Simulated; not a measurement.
# A correction line for B3LYP-D4/def2-TZVPP: atomisation energy

The atomisation energy (no zero-point term) in kJ/mol of 7 Al-containing radicals: x at B3LYP-D4/def2-TZVPP, y at CCSD(T)/CBS estimate. Shapes, held fixed at every level: PBE0-D4/def2-TZVP. Flexible molecules stand in one conformer, not always the lowest. Programs: an electronic-structure code.

| molecule | x (kJ/mol) | y (kJ/mol) |
| --- | --- | --- |
| AlH(CH2)(CH3) | 3018 | 3011 |
| C2H5AlCl (SMILES C[CH2][Al][Cl]) | 3165 | 3167 |
| Al(CH2)(CH3)F | 3315 | 3322 |
| C2H6AlS (SMILES [CH3][Al][S]C) | 3433 | 3431 |
| C2H6AlO (SMILES C[O][Al][CH3]) | 3614 | 3610 |
| Al(CH2)(CH3)(OH) | 3644 | ? |
| C3H6Al (SMILES C=[CH][Al][CH3]) | 3698 | 3684 |

Task: Fit y = c + s·x to the known rows and predict y for Al(CH2)(CH3)(OH).

Result: 
1. Means of the 6 rows: x = 3373.83, y = 3370.8.
2. Σ(Δx)² = 339955, Σ(Δx·Δy) = 335999, so the slope is 335999/339955 = 0.98836.
3. Intercept: 3370.8 − (0.98836) × 3373.83 = 36.2. The largest residual of the fit is 9.3.
4. Al(CH2)(CH3)(OH): 36.2 + 0.98836 × 3644 = 3638 kJ/mol.

CCSD(T)/CBS estimate gives 3652 kJ/mol, so the prediction is off by -14 kJ/mol, more than the largest residual. Uncorrected, B3LYP-D4/def2-TZVPP misses Al(CH2)(CH3)(OH) by -8 kJ/mol, and the other rows by 6 on average. The line makes this one worse. Left out in turn, the other rows are missed by 9 kJ/mol on average, worse than no correction. Spin contamination: C3H6Al (⟨S²⟩ up to 0.78). Open shells run unrestricted. The CBS estimate extrapolates MP2 from def2-TZVPP and def2-QZVPP and adds CCSD(T) − MP2 in the triple-zeta set, cores frozen.

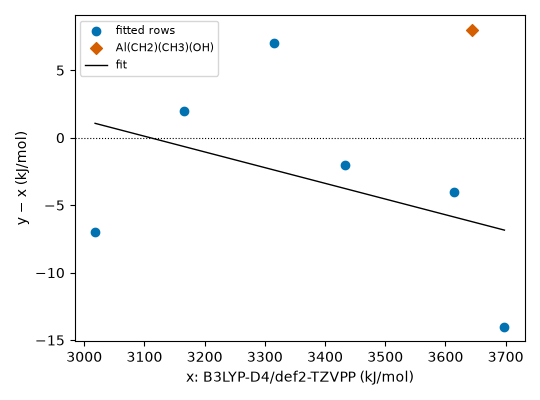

The correction y − x against x, with the fitted line and the withheld molecule.

Timing: 21 timed runs behind this (inputs of 9 to 10 atoms) took 2.3 s to 15 min of wall time each (median 18 s), on 2 to 4 threads of various AMD EPYC, Arm Neoverse and Intel Xeon processors (where recorded), plus one NVIDIA H100 GPU for 2 of the runs. Some hosts and some GPUs were shared with other jobs. The program was a development build.
